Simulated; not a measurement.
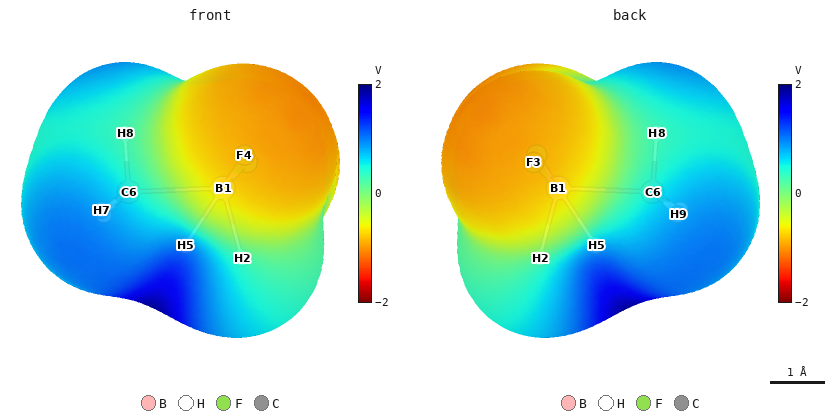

Figure. CH5BF2. The molecular electrostatic potential painted on the density surface at 0.001 e/bohr³, seen from the front and from behind; the colour scale runs from red (negative) to blue (positive).

A transition-state structure; geometry: PBE0-D4/def2-TZVP.

Computed with RKS PBE0-D4/def2-TZVPP.

Input

```
crystal:
  periodic: [false, false, false]
  atoms:
    - {symbol: B, position_ang: [-0.511652, -0.471989, -0.492112]}
    - {symbol: H, position_ang: [-0.222816, 0.168220, -1.635263]}
    - {symbol: F, position_ang: [-0.067586, -1.745889, -0.603331]}
    - {symbol: F, position_ang: [-1.818553, -0.256284, -0.212585]}
    - {symbol: H, position_ang: [0.264192, 0.507072, -0.743782]}
    - {symbol: C, position_ang: [0.477532, 0.381381, 0.680159]}
    - {symbol: H, position_ang: [0.217578, 1.416614, 0.903115]}
    - {symbol: H, position_ang: [0.103837, -0.247991, 1.492370]}
    - {symbol: H, position_ang: [1.557468, 0.248866, 0.611329]}
basis:
  gaussian: {orbitals: def2-TZVPP}
hamiltonian: {xc: pbe0, dispersion: d4}
output: {orbitals: {seedname: orbitals}}
```

Command:

```sh
dft run in.yaml --threads 4 --pin off --events-out ev --progress --plain --max-ram 9574MiB
```

> Where is the surface potential most negative and most positive?

The most negative region (about −1.1 V) lies over F3 and F4, the most positive (about +1.8 V) over H5.

The PBE0-D4/def2-TZVPP run behind this (9 atoms in its input) took 2.2 s (wall time) on 4 threads of Arm Neoverse N1. The host was shared with other jobs. The program was a development build.
